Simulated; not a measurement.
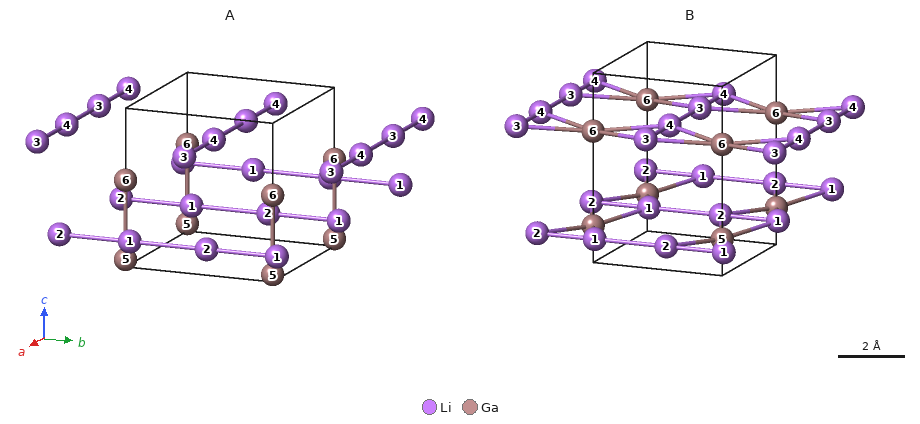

Two geometries of crystalline Li2Ga (built on the random type) (coarse preliminary run), drawn at one scale. One is the start of a relaxation, the other its converged end. The picture is a ball-and-stick view of the cell of the calculation, seen slightly off an axis.

Computed with DFT PBE, scalar-relativistic, plane waves, PAW. (plane-wave cutoff 420 eV; k-point mesh 4 × 4 × 4; occupations gaussian; smearing width 0.1 eV; no spin polarisation; cell and atoms relaxed; force threshold 0.04 eV/Å; at most 70 steps)

Which geometry has the lower energy?

Structure A is the relaxed one. Case: random cell with space group P4_2mc (No. 105). The largest moves relative to the cell, 0.73 Å, are those of Ga5 and Ga6. Ga6 goes along −c. Largest moves by element: Ga 0.73 Å, Li 0.37 Å. The drawn cell changes as follows: a = b 4.262 → 4.857 Å (+14.0 %), c 5.942 → 4.980 Å (−16.2 %); the volume changes by +8.9 %. Near-neighbour distances that change, for instance: Li1–Ga5 2.338 → 2.963 Å, Ga5–Ga6 2.971 → 2.490 Å, Li1–Li2 1.895 → 2.321 Å, Li1–Li2 (another image) 2.367 → 2.536 Å. The space group stays P4_2mc (No. 105). The energy falls by 3.023 eV per cell of the calculation in 7 accepted moves (8 points after the start). The largest force component goes from 1.8 to 0.032 eV/Å. The pressure goes from 8.98 to 0.20 GPa. The SCF was repeated once at an unchanged geometry on a basis and grid sized afresh for the cell, which shifted the energy by 14.5 meV per cell of the calculation at most. Cost: 54 s on 1 thread of Arm Neoverse V2, on a shared host, peak memory 0.34 GiB.
